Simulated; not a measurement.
# Band structure of alpha-Ga₂Se₃ ferroelectric layer monolayer

Alpha-Ga₂Se₃ ferroelectric layer monolayer, with a = 3.791 Å in the plane. The bands below were taken from a PBE calculation by the program (a plane-wave cutoff of 420 eV and 12 × 12 × 1 k-points). Zero is the top of the valence band.

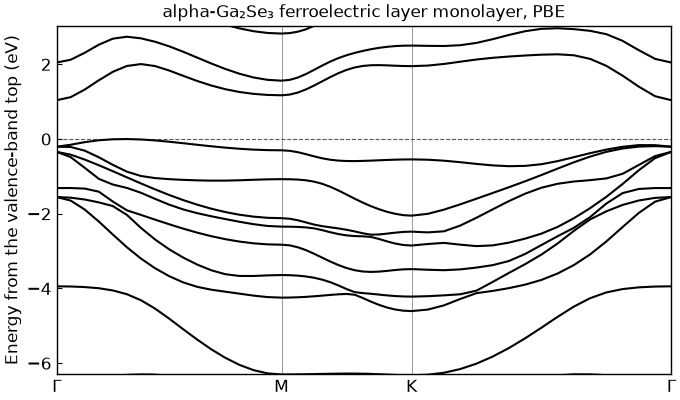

**Where on the path does the valence band peak?** Between Γ and M (about 31 % of the way from Γ).

**Where is the bottom of the conduction band?** At Γ.

**Is the gap on this path direct, and how large is it?** Indirect, 1.04 eV; the smallest vertical gap is 1.24 eV.

Gaps from PBE tend to fall short of measured ones, often by a third or more. The run leaves out spin–orbit coupling, which splits some of these bands by up to a few tenths of an eV.

The run (SCF, bands and DOS, PBE-D3(BJ), Ga2Se3, 5 atoms, k-mesh 12×12×1, cutoff 420 eV) took 54 s on 4 threads of Arm Neoverse N1, shared host.
